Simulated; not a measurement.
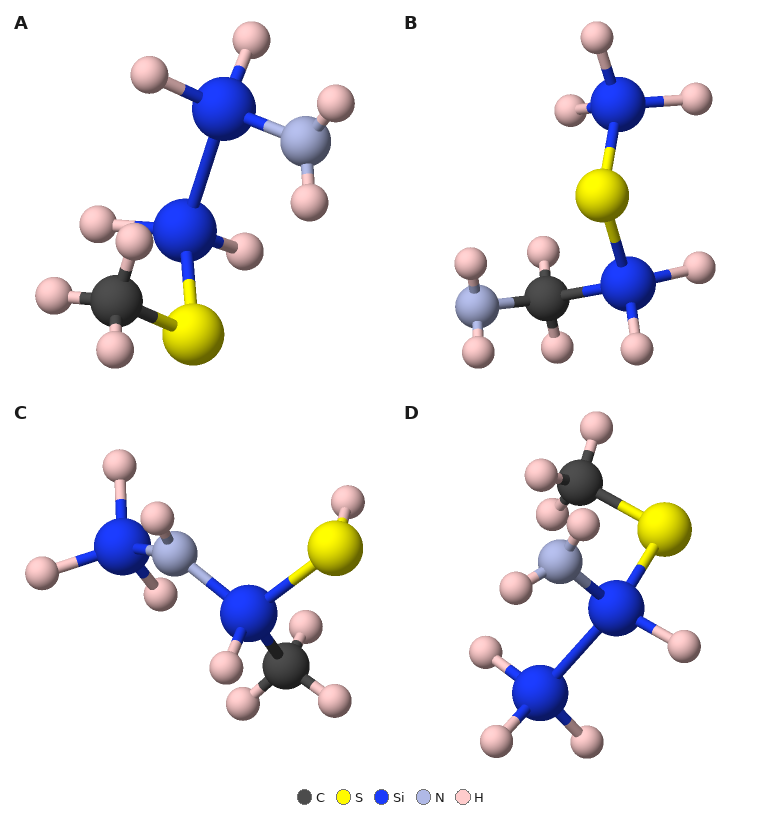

Figure made from data computed with an electronic-structure code.

Question: Match each picture to its SMILES.
(1) C[Si@@H](S)N[SiH3]
(2) CS[Si@@H](N)[SiH3]
(3) NC[SiH2]S[SiH3]
(4) CS[SiH2][SiH2]N

Answer: A is (4), B is (3), C is (1), D is (2).

Time and hardware: 4 timed runs behind this took 16 to 92 s of wall time each, on 2 threads of AMD EPYC 7R13, plus one NVIDIA H100 GPU for one of the runs. Shared hosts and GPUs; development build.
